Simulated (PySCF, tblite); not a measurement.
# C₃H₉N: metal-cation adducts, NMR shifts

Wanted: metal-cation adducts, NMR shifts for C₃H₉N (`CCCN`).

Programs: tblite 0.8.0 and PySCF 2.14.0, with routines of our own; each step states its level. All values are computed. Atoms count from 0.

## 1. The system as given

13 atoms, charge 0, multiplicity 1; geometry from: start built from the parent or by distance geometry.

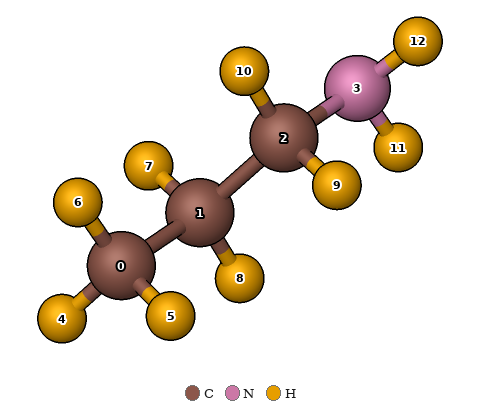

The starting geometry (carbon brown, nitrogen pink, hydrogen amber).

## 2. Relaxing the molecule with GFN2-xTB

The job: settings as JSON, then the geometry in Å.

```
{"job": {"kind": "relax", "xc": "GFN2-xTB", "basis": "xTB"}, "charge": 0, "multiplicity": 1}
C      1.707800     0.181200     0.496700
C      0.449800     0.214900    -0.413900
C     -0.745700    -0.351200     0.340900
N     -1.929300    -0.308200    -0.561300
H      2.553900     0.580800    -0.026000
H      1.526400     0.798800     1.386900
H      1.929500    -0.826600     0.810200
H      0.673400    -0.379500    -1.285100
H      0.282600     1.229200    -0.720200
H     -0.981700     0.251300     1.237100
H     -0.585100    -1.377600     0.653900
H     -2.134100     0.628900    -0.824900
H     -2.756300    -0.641200    -0.008300
```

On the command line:

```
> OMP_NUM_THREADS=1 python redox_run.py task.json out
```

This one command runs all jobs of the session in turn.

Log:

```text
step      E/eV     max force
  0    -378.59046    2.074
  1    -378.67900    0.600
  2    -378.68858    0.309
  3    -378.69418    0.238
  4    -378.69927    0.242
  5    -378.70324    0.181
  6    -378.70510    0.118
  7    -378.70636    0.127
  8    -378.70712    0.096
  9    -378.70746    0.039
 10    -378.70760    0.035
 11    -378.70773    0.038
 12    -378.70789    0.050
 13    -378.70802    0.035
 14    -378.70810    0.024
 15    -378.70816    0.026
 16    -378.70823    0.032
 17    -378.70832    0.042
 18    -378.70841    0.032
 19    -378.70847    0.019
 20    -378.70852    0.025
 21    -378.70857    0.026
 22    -378.70862    0.025
 23    -378.70866    0.017
 24    -378.70870    0.018
 25    -378.70874    0.022
 26    -378.70879    0.025
 27    -378.70883    0.022
 28    -378.70887    0.015
 29    -378.70891    0.016
 30    -378.70894    0.017
 31    -378.70897    0.015
 32    -378.70898    0.009
```

The steps of the relaxation:

| step | energy from step 0 (eV) | largest force (eV/Å) |
| --- | --- | --- |
| 0 | 0.0000 | 2.0745 |
| 1 | -0.0885 | 0.6003 |
| 2 | -0.0981 | 0.3090 |
| 3 | -0.1037 | 0.2375 |
| 4 | -0.1088 | 0.2425 |
| 5 | -0.1128 | 0.1813 |
| 6 | -0.1146 | 0.1176 |
| 7 | -0.1159 | 0.1265 |
| 8 | -0.1167 | 0.0965 |
| 9 | -0.1170 | 0.0394 |
| 10 | -0.1171 | 0.0354 |
| 11 | -0.1173 | 0.0384 |
| 12 | -0.1174 | 0.0495 |
| 13 | -0.1176 | 0.0350 |
| 14 | -0.1176 | 0.0242 |
| 15 | -0.1177 | 0.0262 |
| 16 | -0.1178 | 0.0320 |
| 17 | -0.1179 | 0.0418 |
| 18 | -0.1180 | 0.0324 |
| 19 | -0.1180 | 0.0185 |
| 20 | -0.1181 | 0.0255 |
| 21 | -0.1181 | 0.0262 |
| 22 | -0.1182 | 0.0249 |
| 23 | -0.1182 | 0.0169 |
| 24 | -0.1182 | 0.0179 |
| 25 | -0.1183 | 0.0223 |
| 26 | -0.1183 | 0.0247 |
| 27 | -0.1184 | 0.0220 |
| 28 | -0.1184 | 0.0148 |
| 29 | -0.1184 | 0.0163 |
| 30 | -0.1185 | 0.0165 |
| 31 | -0.1185 | 0.0153 |
| 32 | -0.1185 | 0.0095 |

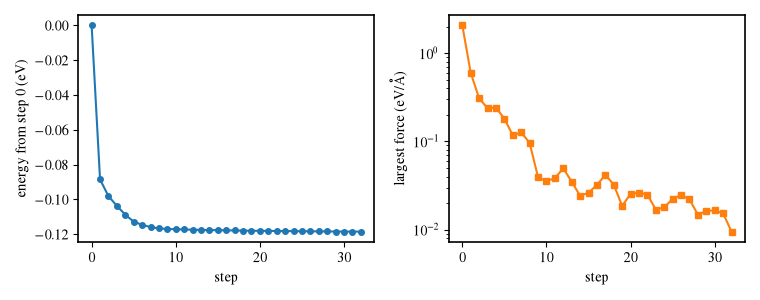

Energy and force, step by step.

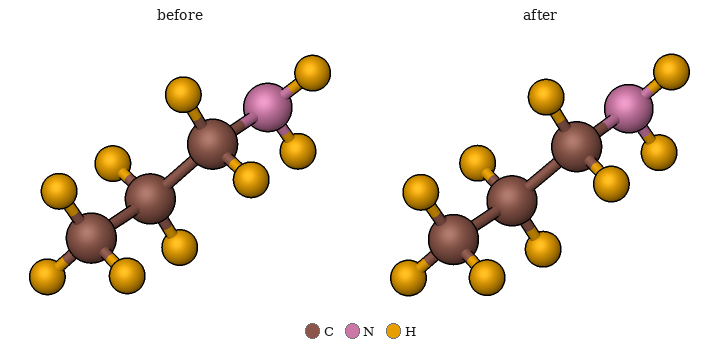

The geometry before (left) and after (right).

Close pairs (by a distance rule), those that changed most:

| bond | before (Å) | after (Å) | change (Å) |
| --- | --- | --- | --- |
| N3–H12 | 1.049 | 1.014 | -0.035 |
| C2–N3 | 1.489 | 1.455 | -0.034 |
| C0–C1 | 1.553 | 1.523 | -0.031 |
| N3–H11 | 0.995 | 1.015 | +0.020 |
| C1–H8 | 1.073 | 1.093 | +0.020 |
| C0–H4 | 1.072 | 1.087 | +0.016 |
| C1–H7 | 1.078 | 1.091 | +0.013 |
| C0–H5 | 1.099 | 1.088 | -0.010 |

The next job starts from the end point, and lists it.

## 3. Vibrational analysis with GFN2-xTB

The job: settings as JSON, then the geometry in Å.

```
{"job": {"kind": "ir", "xc": "GFN2-xTB", "basis": "xTB"}, "charge": 0, "multiplicity": 1}
C      1.701827     0.183972     0.496724
C      0.457600     0.213845    -0.380746
C     -0.772607    -0.320506     0.348916
N     -1.917984    -0.320597    -0.548304
H      2.558662     0.575709    -0.046233
H      1.555866     0.788842     1.389471
H      1.927669    -0.833545     0.807586
H      0.617218    -0.388396    -1.275987
H      0.261249     1.240025    -0.701422
H     -0.936473     0.275570     1.264533
H     -0.595845    -1.356232     0.653968
H     -2.127253     0.627334    -0.845450
H     -2.738704    -0.685048    -0.077104
```

Log:

```text
mode    cm-1     km/mol
  1     108.1      2.47
  2     221.6      4.75
  3     264.4     15.72
  4     280.8     31.49
  5     438.9      3.02
  6     790.9      8.59
  7     885.7     38.40
  8     909.3      8.62
  9     948.7     96.03
 10    1035.0     11.23
 11    1088.7      4.66
 12    1120.7     13.47
 13    1151.4     18.55
 14    1211.4      0.64
 15    1252.8     11.70
 16    1283.7      4.84
 17    1319.4      4.82
 18    1379.0      9.71
 19    1415.2      0.89
 20    1494.3      1.14
 21    1496.9      0.71
 22    1503.9      2.55
 23    1507.2      2.02
 24    1566.7     28.51
 25    2804.9    117.75
 26    2954.0     14.18
 27    2969.1     77.31
 28    2998.6     23.85
 29    3028.7     63.22
 30    3034.9     52.94
 31    3039.8     29.33
 32    3382.5     13.60
 33    3416.4     13.38
ZPE 312.846  H(298)-E 330.267  G(298)-E 239.615 kJ/mol  S 304.05 J/(mol K)
```

Which atoms move in the most intense modes:

| cm⁻¹ | km/mol | atoms |
| --- | --- | --- |
| 281 | 31.5 | H12 32 %, H11 17 %, N3 11 % |
| 886 | 38.4 | H11 20 %, H10 14 %, H9 13 %, H6 11 % |
| 949 | 96.0 | H11 20 %, H12 15 %, N3 13 %, H7 11 % |
| 2805 | 117.8 | H9 92 % |
| 2969 | 77.3 | H8 74 %, H10 14 % |
| 3029 | 63.2 | H5 80 % |
| 3035 | 52.9 | H6 57 %, H4 32 % |
| 3040 | 29.3 | H4 60 %, H6 29 % |

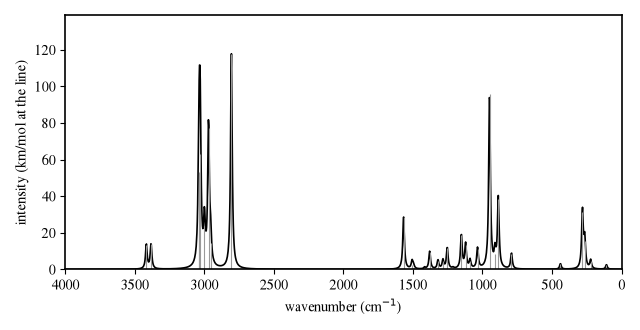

The infrared spectrum from these modes, unscaled. Lines are broadened to a width of 14 cm⁻¹ (Lorentzian).

## 4. Relaxing the molecule at PBE0-D3(BJ)/def2-SVP

The job, as its differences from that of step 3:

```diff
@@ -1,2 +1,2 @@
-{"job": {"kind": "ir", "xc": "GFN2-xTB", "basis": "xTB"}, "charge": 0, "multiplicity": 1}
+{"job": {"xc": "PBE0", "basis": "def2-SVP", "d3": "d3bj", "grid": 1, "kind": "geom"}, "charge": 0, "multiplicity": 1}
 C      1.701827     0.183972     0.496724
```

Log:

```text
step   0  E = -174.15074949  max force = 0.016647
step   1  E = -174.15188173  max force = 0.003038
step   2  E = -174.15190620  max force = 0.000138
step   3  E = -174.15190707  max force = 0.000098
optimisation converged
```

Run time: 37 s. Hardware: 1 thread of Intel Xeon at 2.50GHz, shared host.

Along the way:

| step | energy from step 0 (eV) | largest force component (eV/Å) |
| --- | --- | --- |
| 0 | 0.0000 | 0.8560 |
| 1 | -0.0308 | 0.1562 |
| 2 | -0.0315 | 0.0071 |
| 3 | -0.0315 | 0.0050 |

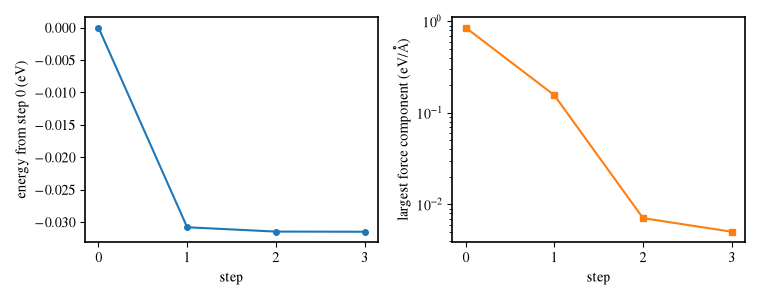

Energy and force, step by step.

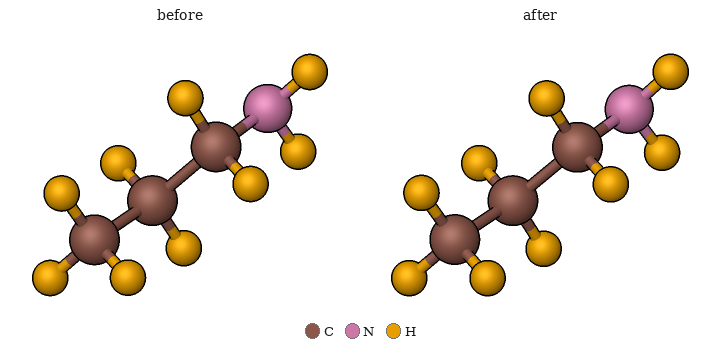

The geometry before (left) and after (right).

Close pairs (by a distance rule), those that changed most:

| bond | before (Å) | after (Å) | change (Å) |
| --- | --- | --- | --- |
| C0–H6 | 1.088 | 1.102 | +0.014 |
| C0–H5 | 1.088 | 1.102 | +0.014 |
| C0–H4 | 1.087 | 1.100 | +0.013 |
| C1–H8 | 1.093 | 1.105 | +0.013 |
| C1–H7 | 1.091 | 1.103 | +0.012 |
| C2–H10 | 1.094 | 1.104 | +0.010 |
| C2–H9 | 1.105 | 1.114 | +0.009 |
| C1–C2 | 1.527 | 1.520 | -0.007 |

The end geometry stands in the next job.

| at the end point | value |
| --- | --- |
| point group (found at 0.08 Å tolerance) | C1 |
| rotational constants (GHz, main isotopes) | 25.363, 3.746, 3.508 |
| dipole moment (D) | 1.25 |

## 5. Single point (C₃H₉N): wB97X-D3(BJ)/def2-TZVP

Geometry: PBE0-D3(BJ)/def2-SVP.

The job: settings as JSON, then the geometry in Å.

```
{"job": {"kind": "sp", "xc": "wB97X", "basis": "def2-TZVP", "d3": "d3bj", "grid": 2}, "charge": 0, "multiplicity": 1}
C      1.704286     0.172378     0.499072
C      0.461145     0.207127    -0.373780
C     -0.784101    -0.309349     0.329061
N     -1.926973    -0.301208    -0.562550
H      2.584640     0.559533    -0.035369
H      1.575586     0.780569     1.409187
H      1.938238    -0.855197     0.821384
H      0.609881    -0.388426    -1.289630
H      0.275053     1.242429    -0.713850
H     -0.927952     0.273215     1.267046
H     -0.603811    -1.350905     0.649153
H     -2.166217     0.656531    -0.815020
H     -2.747460    -0.684061    -0.098480
```

Log:

```text
coarse grid: 9904 points
cycle   1  E = -174.6360795824  dE =  3.051e-01  |g| = 3.055e-01  |ddm| = 2.285e+00
cycle   2  E = -174.6507037755  dE = -1.462e-02  |g| = 2.197e-01  |ddm| = 3.815e-01
cycle   3  E = -174.6597407961  dE = -9.037e-03  |g| = 3.679e-02  |ddm| = 1.451e-01
cycle   4  E = -174.6600436330  dE = -3.028e-04  |g| = 9.903e-03  |ddm| = 4.325e-02
cycle   5  E = -174.6600674070  dE = -2.377e-05  |g| = 3.216e-03  |ddm| = 1.160e-02
cycle   6  E = -174.6600702340  dE = -2.827e-06  |g| = 5.837e-04  |ddm| = 4.408e-03
final grid: 92968 points
cycle   7  E = -174.6450134963  dE = -4.229e-05  |g| = 2.812e-03  |ddm| = 2.716e-02
cycle   8  E = -174.6450147084  dE = -1.212e-06  |g| = 1.840e-03  |ddm| = 4.138e-03
cycle   9  E = -174.6450154680  dE = -7.596e-07  |g| = 2.366e-04  |ddm| = 1.274e-03
cycle  10  E = -174.6450154896  dE = -2.156e-08  |g| = 8.207e-05  |ddm| = 4.807e-04
cycle  11  E = -174.6450154916  dE = -1.994e-09  |g| = 3.011e-05  |ddm| = 1.136e-04
converged SCF energy = -174.6450154916
```

It took 37 s on 1 thread of Intel Xeon at 2.50GHz, shared host; peak memory 0.64 GiB.

Orbitals, density, ELF and potential are computed afterwards from the orbital file.

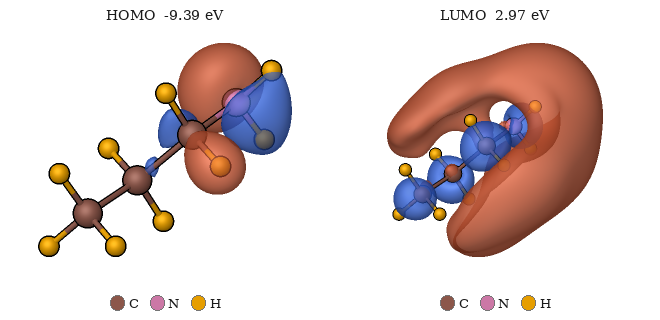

Frontier orbitals at wB97X/def2-TZVP; each surface holds 70 % of the orbital's density, blue and red mark the sign.

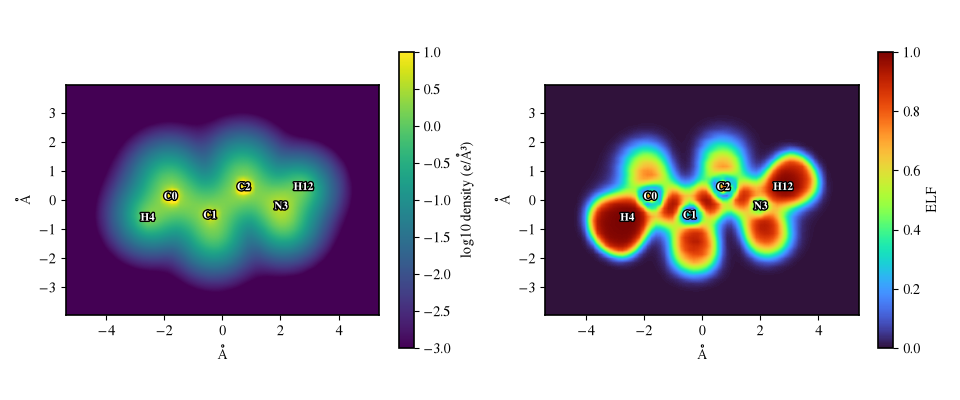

Density (left) and ELF (right) in a plane through or near 6 of the atoms.

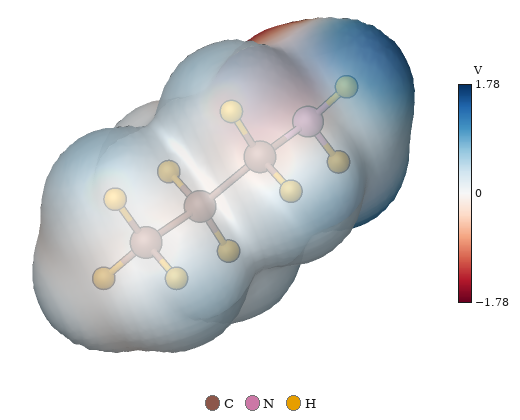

The potential that a unit positive charge feels on the 0.002 e/bohr³ surface, from -1.78 V near N3 to 1.34 V near H12.

## 6. Geometry optimisation with GFN2-xTB

This step treats C3H9GaN+, `CCCN.[Ga+]`.

The job: settings as JSON, then the geometry in Å.

```
{"job": {"kind": "relax", "xc": "GFN2-xTB", "basis": "xTB"}, "charge": 1, "multiplicity": 1}
C      1.720500     0.166300     0.493800
C      0.450400     0.215800    -0.396800
C     -0.766700    -0.317000     0.332300
N     -1.929500    -0.286600    -0.583200
H      2.581400     0.555700    -0.024000
H      1.564600     0.778800     1.400400
H      1.938700    -0.849400     0.810400
H      0.621300    -0.379400    -1.284600
H      0.284100     1.235600    -0.715100
H     -0.937300     0.270500     1.272300
H     -0.610700    -1.354900     0.642300
H     -2.174700     0.649800    -0.815100
H     -2.758600    -0.681700    -0.081900
Ga    -2.502300    -1.221500    -2.281300
```

Log:

```text
step      E/eV     max force
  0    -401.43311    1.840
  1    -401.55344    1.576
  2    -401.62988    1.217
  3    -401.74036    0.625
  4    -401.79926    0.532
  5    -401.82943    0.417
  6    -401.84095    0.254
  7    -401.84691    0.252
  8    -401.85043    0.232
  9    -401.85371    0.212
 10    -401.85897    0.261
 11    -401.86718    0.281
 12    -401.87882    0.350
 13    -401.89206    0.373
 14    -401.90471    0.323
 15    -401.91640    0.273
 16    -401.92588    0.246
 17    -401.93294    0.217
 18    -401.93931    0.222
 19    -401.94468    0.182
 20    -401.94909    0.136
 21    -401.95301    0.149
 22    -401.95628    0.121
 23    -401.95867    0.120
 24    -401.96051    0.102
 25    -401.96218    0.113
 26    -401.96386    0.119
 27    -401.96542    0.093
 28    -401.96654    0.067
 29    -401.96723    0.068
 30    -401.96774    0.069
 31    -401.96825    0.062
 32    -401.96871    0.051
 33    -401.96905    0.043
 34    -401.96931    0.039
 35    -401.96957    0.039
 36    -401.96982    0.035
 37    -401.96999    0.025
 38    -401.97009    0.025
 39    -401.97018    0.025
 40    -401.97029    0.031
 41    -401.97040    0.029
 42    -401.97049    0.026
 43    -401.97056    0.021
 44    -401.97063    0.024
 45    -401.97071    0.027
 46    -401.97080    0.028
 47    -401.97089    0.030
 48    -401.97102    0.029
 49    -401.97118    0.035
 50    -401.97132    0.029
 51    -401.97141    0.018
 52    -401.97146    0.017
 53    -401.97151    0.019
 54    -401.97158    0.027
 55    -401.97167    0.026
 56    -401.97172    0.016
 57    -401.97175    0.014
 58    -401.97178    0.012
 59    -401.97181    0.016
 60    -401.97184    0.014
 61    -401.97188    0.015
 62    -401.97191    0.015
 63    -401.97194    0.014
 64    -401.97198    0.016
 65    -401.97202    0.014
 66    -401.97205    0.013
 67    -401.97207    0.013
 68    -401.97210    0.015
 69    -401.97213    0.012
 70    -401.97214    0.009
```

Relaxation path: (not every step is listed)

| step | energy from step 0 (eV) | largest force (eV/Å) |
| --- | --- | --- |
| 0 | 0.0000 | 1.8399 |
| 1 | -0.1203 | 1.5761 |
| 2 | -0.1968 | 1.2172 |
| 3 | -0.3073 | 0.6252 |
| 4 | -0.3662 | 0.5323 |
| 5 | -0.3963 | 0.4167 |
| 6 | -0.4078 | 0.2542 |
| 7 | -0.4138 | 0.2520 |
| 8 | -0.4173 | 0.2323 |
| 13 | -0.4590 | 0.3728 |
| 18 | -0.5062 | 0.2223 |
| 23 | -0.5256 | 0.1205 |
| 28 | -0.5334 | 0.0671 |
| 33 | -0.5359 | 0.0435 |
| 38 | -0.5370 | 0.0250 |
| 43 | -0.5374 | 0.0215 |
| 48 | -0.5379 | 0.0286 |
| 53 | -0.5384 | 0.0188 |
| 58 | -0.5387 | 0.0118 |
| 63 | -0.5388 | 0.0141 |
| 65 | -0.5389 | 0.0136 |
| 66 | -0.5389 | 0.0130 |
| 67 | -0.5390 | 0.0127 |
| 68 | -0.5390 | 0.0152 |
| 69 | -0.5390 | 0.0122 |
| 70 | -0.5390 | 0.0086 |

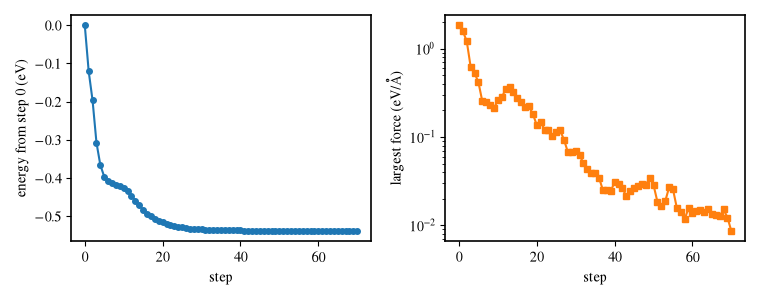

Energy and largest force along the relaxation.

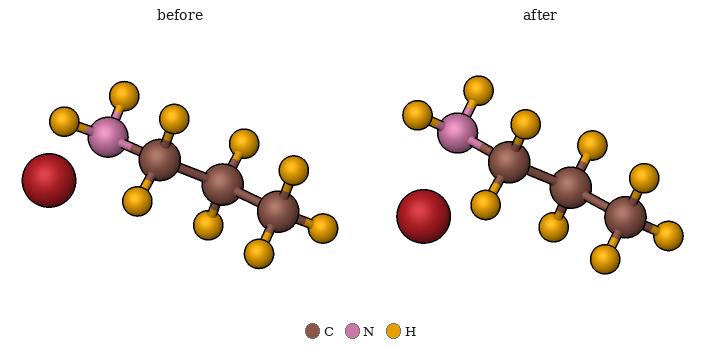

The geometry before (left) and after (right).

Close pairs (by a distance rule), those that changed most:

| bond | before (Å) | after (Å) | change (Å) |
| --- | --- | --- | --- |
| N3–Ga13 | 2.021 | 2.386 | +0.365 |
| C0–C1 | 1.552 | 1.523 | -0.029 |
| N3–H11 | 0.995 | 1.023 | +0.028 |
| C2–H9 | 1.122 | 1.095 | -0.027 |
| N3–H12 | 1.046 | 1.022 | -0.024 |
| C1–H7 | 1.082 | 1.104 | +0.022 |
| C0–H5 | 1.105 | 1.087 | -0.018 |
| C1–H8 | 1.081 | 1.093 | +0.012 |

The final coordinates are the input of the step that follows.

## 7. Harmonic vibrations with GFN2-xTB

The job: settings as JSON, then the geometry in Å.

```
{"job": {"kind": "ir", "xc": "GFN2-xTB", "basis": "xTB"}, "charge": 1, "multiplicity": 1}
C      1.669442     0.128781     0.419490
C      0.390186     0.210863    -0.403511
C     -0.812842    -0.308269     0.379191
N     -2.040864    -0.195506    -0.444503
H      2.516544     0.483252    -0.159930
H      1.586166     0.746463     1.309791
H      1.867022    -0.894342     0.727698
H      0.502089    -0.390429    -1.322939
H      0.212154     1.247765    -0.698928
H     -0.914662     0.252098     1.314027
H     -0.664826    -1.363870     0.627547
H     -2.218192     0.798809    -0.606512
H     -2.833046    -0.525744     0.110958
Ga    -1.777924    -1.407811    -2.482897
```

Log:

```text
mode    cm-1     km/mol
  1      28.4      0.10
  2      90.6      3.56
  3     124.7      5.34
  4     224.3     21.30
  5     232.4      2.37
  6     288.6     14.05
  7     415.0     22.05
  8     474.5     29.77
  9     789.9      8.32
 10     891.8      3.40
 11     913.1      0.69
 12    1010.6     30.97
 13    1046.3      8.00
 14    1051.0     91.87
 15    1094.4     12.44
 16    1165.8     24.86
 17    1199.2      9.13
 18    1241.9      4.75
 19    1258.9     31.48
 20    1294.6      0.80
 21    1347.3      2.29
 22    1420.0      7.90
 23    1457.8      0.27
 24    1468.0      9.22
 25    1488.6     28.87
 26    1489.1      9.90
 27    1489.9     44.26
 28    2817.0    179.31
 29    2948.6     23.18
 30    2957.3      9.50
 31    2971.5     24.08
 32    3053.6     18.29
 33    3055.0     15.95
 34    3067.0      7.36
 35    3293.5     21.33
 36    3302.7     17.27
ZPE 313.798  H(298)-E 336.208  G(298)-E 227.905 kJ/mol  S 363.25 J/(mol K)
```

The strongest bands and the atoms that carry them (share of the mass-weighted mode):

| cm⁻¹ | km/mol | atoms |
| --- | --- | --- |
| 474 | 29.8 | N3 32 %, H12 27 %, H11 16 % |
| 1011 | 31.0 | H11 28 %, H10 20 %, H8 12 % |
| 1051 | 91.9 | H12 33 % |
| 1166 | 24.9 | H12 25 %, C1 18 %, C2 17 % |
| 1259 | 31.5 | H9 36 %, H10 29 % |
| 1489 | 28.9 | H5 35 %, H6 21 %, H11 11 %, H12 11 % |
| 1490 | 44.3 | H4 29 %, H11 18 %, H5 17 %, H12 17 % |
| 2817 | 179.3 | H7 93 % |

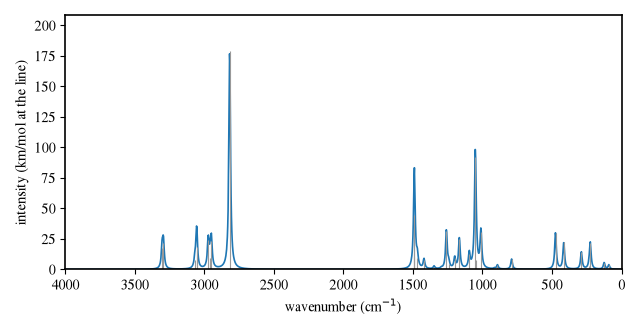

The infrared spectrum from these modes, unscaled. Lines are broadened to a width of 14 cm⁻¹ (Lorentzian).

(Continued in part 2 of 3.)
